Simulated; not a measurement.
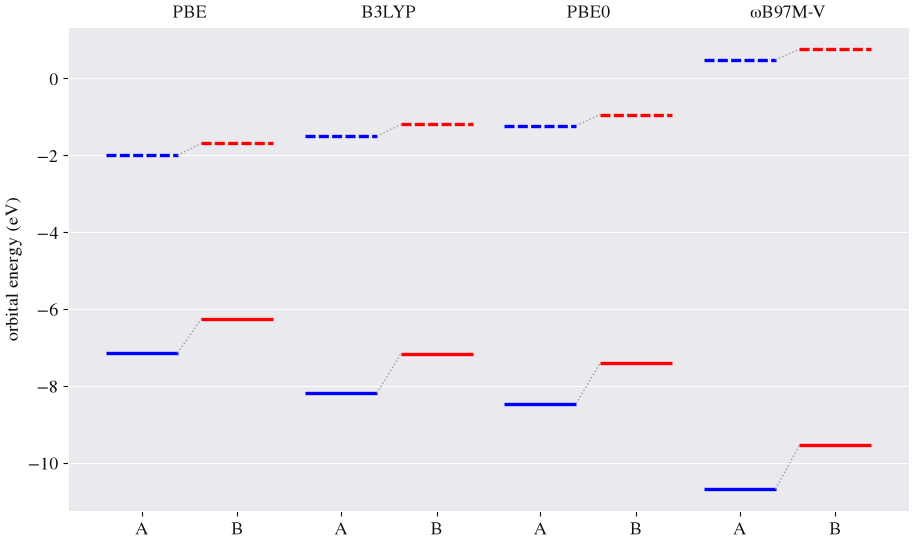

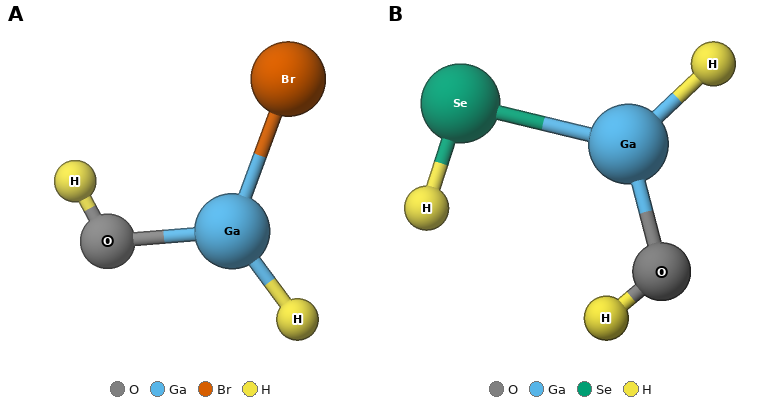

One change: A, GaH₂OBr (SMILES [OH][GaH][Br]), becomes B, GaH₃SeO (SMILES [OH][GaH][SeH]). Br on Ga is replaced by SeH. HOMO (solid) and LUMO (dashed) computed in def2-TZVPP at PBE0-D4/def2-TZVP geometries, both minima by their frequencies, gas phase. Empty levels above zero depend strongly on the basis.

> What does the change do to HOMO and LUMO?

PBE: the HOMO rises by 0.89 eV, the LUMO rises by 0.31 eV, and the separation goes from 5.14 to 4.56 eV. B3LYP: the HOMO rises by 1.02 eV, the LUMO rises by 0.31 eV, and the separation goes from 6.69 to 5.97 eV. PBE0: the HOMO rises by 1.05 eV, the LUMO rises by 0.29 eV, and the separation goes from 7.23 to 6.47 eV. ωB97M-V: the HOMO rises by 1.14 eV, the LUMO rises by 0.27 eV, and the separation goes from 11.17 to 10.31 eV.

> Do the functionals agree on the effect?

They agree on the direction for both levels; the HOMO shift lies between 0.89 and 1.14 eV and the LUMO shift between 0.27 and 0.31 eV, while the separations themselves differ by up to 6.0 eV between functionals.
